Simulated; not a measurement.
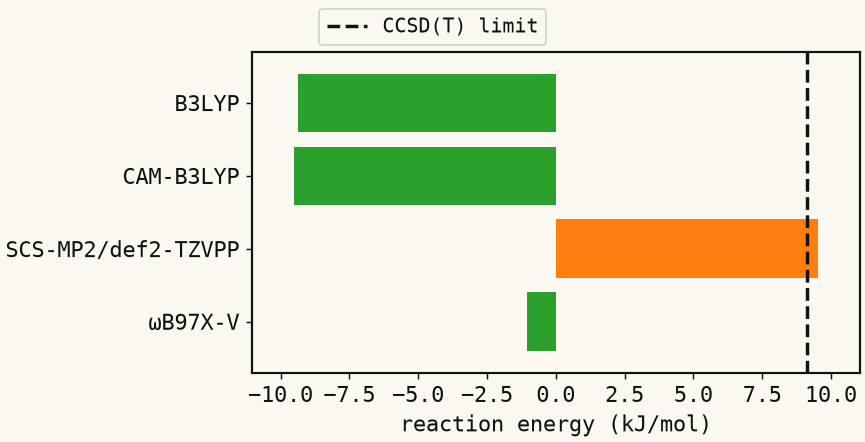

Electronic reaction energy of InSiH₃OClF ([F][In]([Cl])[O][SiH3]) + H₂ ([H][H]) → InHClF ([F][InH][Cl]) + SiH₄O (O[SiH3]) (SMILES in brackets) at several levels (functionals in def2-TZVPP unless a basis is named), isolated molecules at PBE0-D4 triple-zeta geometries, minima by their frequencies, no zero-point or thermal terms. The line is frozen-core CCSD(T) at the basis limit (MP2 extrapolated from triple and quadruple zeta, plus CCSD(T) less MP2 in a smaller set). No dispersion term is added to B3LYP and CAM-B3LYP. The distance of SCS-MP2/def2-TZVPP to the limit includes basis error. Core potentials past Kr. The limit lies 4.4 kJ/mol from CCSD(T)/def2-TZVPP, so the line itself is uncertain by a part of that.

Which level comes closest to the line (CCSD(T) limit), and which misses most?

Answer. Closest SCS-MP2/def2-TZVPP (9.5 kJ/mol), against 9.1 kJ/mol; farthest CAM-B3LYP (−9.5 kJ/mol).

What range do the values span, the line included?

Answer. From −9.5 kJ/mol (CAM-B3LYP) to 9.5 kJ/mol (SCS-MP2/def2-TZVPP).

Known limits of this run: outer-core shells are correlated without core-valence functions, which makes the correlated values less sure; spin-orbit coupling is left out, and with In it can shift these values; one conformer of each flexible molecule.
